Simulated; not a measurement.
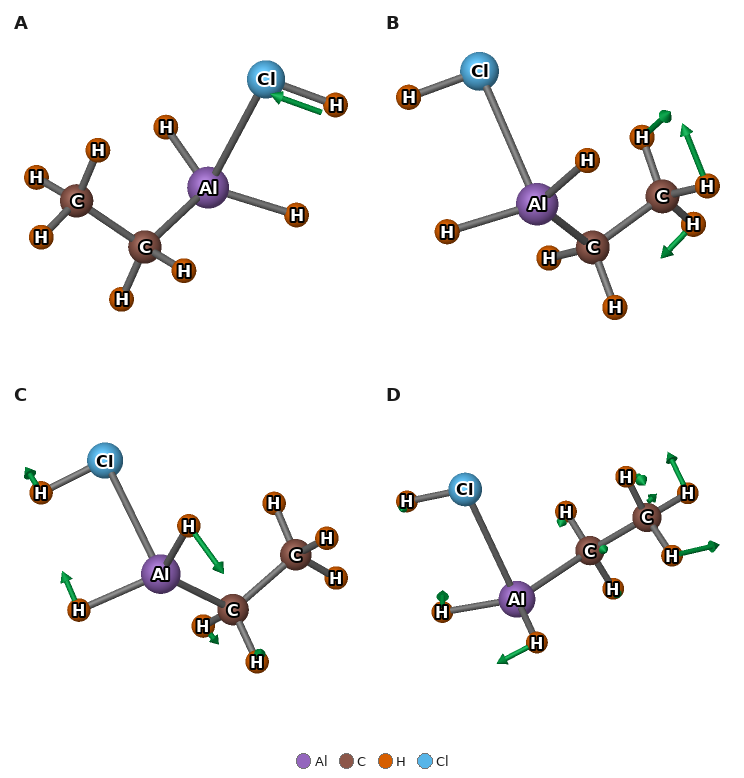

4 normal modes of one molecule or complex, as arrows. Harmonic vibrations computed with RKS PBE0-D4/def2-TZVP at a stationary point of the same level.

### Match the panels to the wavenumbers 193 cm⁻¹, 442 cm⁻¹, 1489 cm⁻¹, 2954 cm⁻¹.

A: 2954 cm⁻¹, Cl–H stretching
B: 1489 cm⁻¹, H–C–H bending
C: 442 cm⁻¹, Cl–Al–H bending
D: 193 cm⁻¹

A run of the PBE0-D4/def2-TZVP vibrational analysis behind this (12 atoms in its input) took 2.5 min of wall time on 4 threads of Arm Neoverse V1. The host was shared, and the program was a development build.
